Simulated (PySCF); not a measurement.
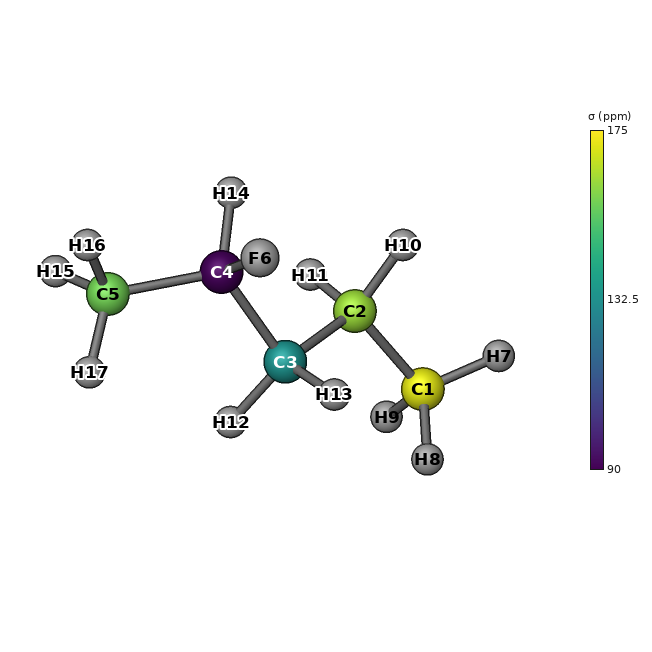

Atoms are coloured by their isotropic NMR shieldings (C only, the others grey). Geometry: a frame of a GFN2-xTB molecular-dynamics simulation, not a minimum. Method: GIAO PBE0/pcSseg-1 NMR shielding, non-relativistic, gas phase (PySCF 2.14.0).

### Which C atom is the most shielded (lowest chemical shift)?

C1 (171.0 ppm).

### Which C atom is the least shielded (highest chemical shift)?

C4 (91.2 ppm).

### How wide is the range of C shifts?

79.8 ppm.

Give the isotropic NMR shieldings of the C atoms atom by atom.

| atom | σ (ppm) |
| --- | --- |
| C1 | 171.0 |
| C2 | 162.1 |
| C3 | 133.1 |
| C4 | 91.2 |
| C5 | 156.9 |

Cost: the PBE0/pcSseg-1 NMR shielding run behind this (17 atoms in its input) needed 46 s on one thread (processor not recorded).
